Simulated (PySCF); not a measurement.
C₃H₄CuO₂ (charge +1): geometry relaxation

- system: C₃H₄CuO₂, charge +1
- method: PBE0-D3(BJ)/def2-SVP geometry optimisation, gas phase (PySCF 2.14.0)

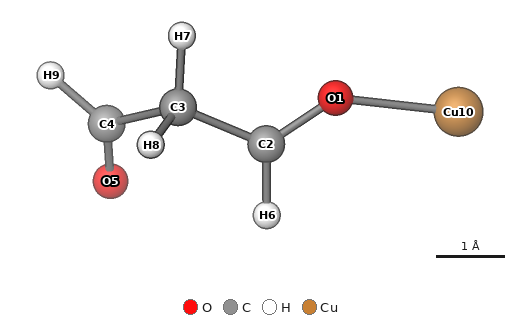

**Figure 1.** The starting structure (ball-and-stick view, seen at a tilt; atoms are numbered from 1 in the order of the input). Sticks mark near contacts. Bond lengths as drawn: Cu–O 1.91 Å, C–C 1.46 to 1.55 Å, C–H 1.09 to 1.10 Å and C–O 1.18 to 1.23 Å.

Key numbers:

```json
{"quantity": "outcome", "value": "converged"}
{"quantity": "total energy", "value": "−1906.448489 hartree"}
{"quantity": "point group", "value": "C1"}
{"quantity": "hardware", "value": "1 CPU thread, shared host"}
{"quantity": "wall time", "value": "44 s"}
{"quantity": "peak memory", "value": "0.51 GiB"}
```

Input file:
```
{"job": {"xc": "PBE0", "basis": "def2-SVP", "d3": "d3bj", "grid": 1, "kind": "geom"}, "charge": 1, "multiplicity": 1}
O      2.151826    -0.715928    -0.569682
C      1.248727    -0.297202     0.158096
C      0.144876     0.524651    -0.342022
C     -1.230476    -0.106527    -0.006947
O     -1.432147    -0.872327     0.872307
H      1.199063    -0.571371     1.220928
H      0.230376     0.716044    -1.411893
H      0.116374     1.478957     0.196350
H     -2.010978     0.265851    -0.687504
Cu     3.657019    -1.879499    -0.427582
```

The first line tells a small driver script what to run in PySCF; the rest is the geometry in Å.

Launched with:
```bash
OMP_NUM_THREADS=1 python <driver script> task.json out
```

Log:
```
step   0  E = -1906.44636816  max force = 0.012284
step   1  E = -1906.44798893  max force = 0.004407
step   2  E = -1906.44829250  max force = 0.002374
step   3  E = -1906.44817221  max force = 0.007929
step   4  E = -1906.44847279  max force = 0.000735
step   5  E = -1906.44847937  max force = 0.000912
step   6  E = -1906.44848944  max force = 0.000249
optimisation converged
```

Trajectory as extended XYZ (Å, eV, eV/Å), 7 frames, from step=0 to step=6:
```
10
Properties=species:S:1:pos:R:3:forces:R:3 step=0 energy=-51877.04805
O     2.1518   -0.7159   -0.5697   -0.2343   0.1406   0.2385
C     1.2487   -0.2972    0.1581    0.2318  -0.1034  -0.3320
C     0.1449    0.5246   -0.3420   -0.2610  -0.4875   0.0437
C    -1.2305   -0.1065   -0.0069    0.4520   0.5264  -0.5502
O    -1.4322   -0.8723    0.8723    0.0353  -0.5337   0.6317
H     1.1991   -0.5714    1.2209    0.1108  -0.1493   0.3213
H     0.2304    0.7160   -1.4119    0.0582   0.1073  -0.2892
H     0.1164    1.4790    0.1963    0.1072   0.3667   0.1645
H    -2.0110    0.2658   -0.6875   -0.4985   0.1249  -0.2291
Cu    3.6570   -1.8795   -0.4276   -0.0016   0.0081   0.0009
10
Properties=species:S:1:pos:R:3:forces:R:3 step=1 energy=-51877.09215
O     2.2315   -0.5895   -0.4780    0.1073  -0.0333  -0.1106
C     1.2202   -0.3315    0.1645   -0.0743   0.0247   0.2266
C     0.1106    0.4692   -0.3860   -0.0032   0.0847  -0.0267
C    -1.2575   -0.1268   -0.0472   -0.1230  -0.0841   0.0576
O    -1.4207   -0.9105    0.8422    0.0591   0.0579  -0.0889
H     1.1012   -0.7018    1.2049   -0.0449  -0.0165  -0.0781
H     0.2383    0.6678   -1.4607    0.0100  -0.0147   0.0181
H     0.1265    1.4508    0.1370    0.0263  -0.0297  -0.0622
H    -2.0953    0.2452   -0.6869    0.0555  -0.0076   0.0606
Cu    3.8244   -1.6276   -0.2859   -0.0128   0.0186   0.0035
10
Properties=species:S:1:pos:R:3:forces:R:3 step=2 energy=-51877.10041
O     2.3301   -0.2946   -0.3335    0.0104  -0.0697  -0.0744
C     1.2056   -0.3294    0.1566    0.0018   0.1221   0.1082
C     0.0589    0.3944   -0.4294    0.1011   0.0422   0.0664
C    -1.2761   -0.2609   -0.0955   -0.0214  -0.0444  -0.0187
O    -1.3865   -1.0763    0.7738    0.0073   0.0149  -0.0382
H     1.0051   -0.8909    1.0906   -0.0255  -0.0797  -0.0103
H     0.2094    0.6090   -1.4979   -0.0347  -0.0171  -0.0291
H     0.0365    1.3830    0.0786   -0.0051   0.0325  -0.0372
H    -2.1389    0.0956   -0.7050   -0.0246  -0.0168   0.0228
Cu    4.0438   -1.0812   -0.0331   -0.0095   0.0161   0.0105
10
Properties=species:S:1:pos:R:3:forces:R:3 step=3 energy=-51877.09714
O     2.3014   -0.4283   -0.3613   -0.1394   0.1364   0.1511
C     1.1921   -0.3397    0.1623    0.1043  -0.1592  -0.4077
C     0.0807    0.4108   -0.4644    0.0226   0.0091   0.1705
C    -1.2669   -0.1889   -0.0639    0.1110   0.0597  -0.0558
O    -1.3516   -1.0229    0.7907   -0.0939  -0.0216   0.0066
H     0.9569   -0.8686    1.1056    0.0385   0.0681   0.1041
H     0.2217    0.5346   -1.5505   -0.0287  -0.0766   0.0165
H     0.1136    1.4403   -0.0498   -0.0394   0.0270   0.0213
H    -2.1533    0.2133   -0.6048   -0.0247   0.0012  -0.0102
Cu    3.9903   -1.2038    0.0413    0.0497  -0.0440   0.0038
10
Properties=species:S:1:pos:R:3:forces:R:3 step=4 energy=-51877.10532
O     2.3268   -0.3201   -0.3216   -0.0118   0.0136   0.0208
C     1.2030   -0.3159    0.1728    0.0072  -0.0378  -0.0234
C     0.0655    0.3974   -0.4445   -0.0214  -0.0031  -0.0041
C    -1.2713   -0.2575   -0.1051    0.0318   0.0317   0.0137
O    -1.3713   -1.1024    0.7365    0.0055  -0.0270   0.0029
H     0.9879   -0.8645    1.1122    0.0037   0.0090   0.0059
H     0.2161    0.5531   -1.5247    0.0012  -0.0103   0.0047
H     0.0413    1.4137    0.0029   -0.0084   0.0194  -0.0015
H    -2.1467    0.1230   -0.6803   -0.0029   0.0039  -0.0165
Cu    4.0371   -1.0796    0.0567   -0.0051   0.0005  -0.0023
10
Properties=species:S:1:pos:R:3:forces:R:3 step=5 energy=-51877.10550
O     2.3436   -0.2225   -0.2518    0.0158  -0.0108  -0.0310
C     1.2005   -0.2966    0.1882   -0.0156   0.0014   0.0469
C     0.0539    0.3798   -0.4547    0.0083   0.0135   0.0032
C    -1.2666   -0.3165   -0.1473   -0.0184   0.0056   0.0070
O    -1.3554   -1.1834    0.6736    0.0110  -0.0063  -0.0029
H     0.9749   -0.8828    1.1023   -0.0021  -0.0056  -0.0090
H     0.2235    0.5382   -1.5317    0.0027  -0.0033  -0.0034
H    -0.0095    1.3978   -0.0141   -0.0046   0.0056  -0.0068
H    -2.1446    0.0525   -0.7267    0.0027  -0.0026  -0.0056
Cu    4.0707   -0.9190    0.1681    0.0000   0.0023   0.0017
10
Properties=species:S:1:pos:R:3:forces:R:3 step=6 energy=-51877.10577
O     2.3376   -0.2544   -0.2679    0.0015  -0.0082  -0.0003
C     1.2001   -0.2974    0.1910   -0.0013   0.0128   0.0021
C     0.0579    0.3866   -0.4524   -0.0047  -0.0039   0.0029
C    -1.2666   -0.3005   -0.1391   -0.0047   0.0011  -0.0055
O    -1.3572   -1.1691    0.6798    0.0041  -0.0002  -0.0005
H     0.9765   -0.8633    1.1180    0.0007  -0.0015  -0.0003
H     0.2264    0.5325   -1.5315    0.0008  -0.0006   0.0000
H     0.0016    1.4089   -0.0214    0.0024  -0.0004  -0.0004
H    -2.1439    0.0742   -0.7161    0.0004   0.0000   0.0015
Cu    4.0581   -0.9706    0.1454    0.0009   0.0008   0.0004
```

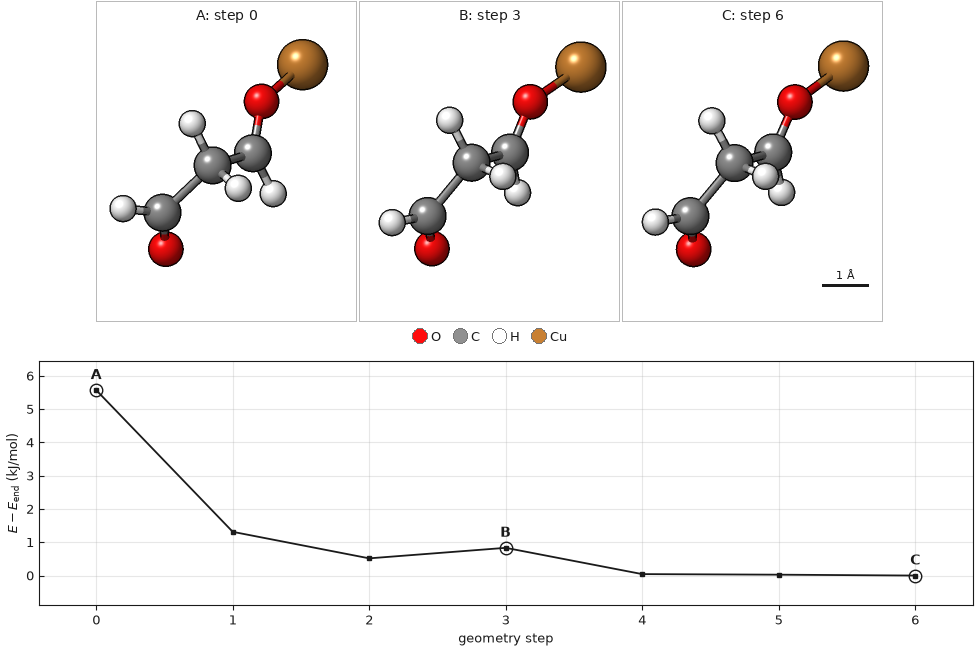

**Figure 2.** Frames of the relaxation (ball-and-stick view, seen at a tilt) above the curves, on which the letters mark them (steps are counted from 0).

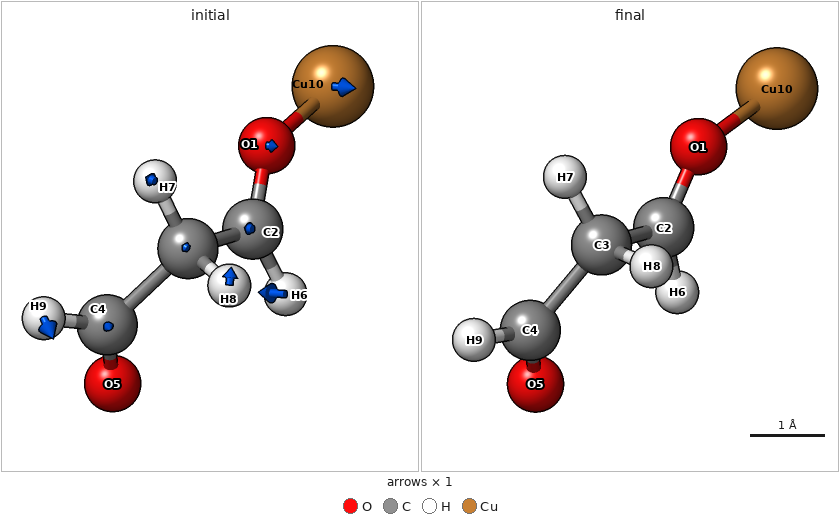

**Figure 3.** Before (left) and after (right) the relaxation, at one scale (ball-and-stick view, seen at a tilt). The blue arrows give the displacements, at true length. H6 moves most after the best rigid fit: 0.48 Å. By element the largest moves are H 0.48 Å, Cu 0.37 Å, O 0.18 Å, C 0.16 Å. Distances before and after: C3–C4 1.550 → 1.525 Å, C2–C3 1.464 → 1.479 Å, C4–O5 1.183 → 1.197 Å, C3–H7 1.090 → 1.102 Å. Among the angles that change: C3–C4–H9 111.0° → 115.2°, H7–C3–H8 109.3° → 105.4°, C4–C3–H8 103.0° → 106.9°. After 6 geometry steps the energy has fallen by 5.57 kJ/mol. The largest force component goes from 0.63 to 0.013 eV/Å. (Atoms are counted from 1 in the order of the input.)

Hardware: one thread of Intel Xeon Platinum 8375C. The machine was shared with other jobs.
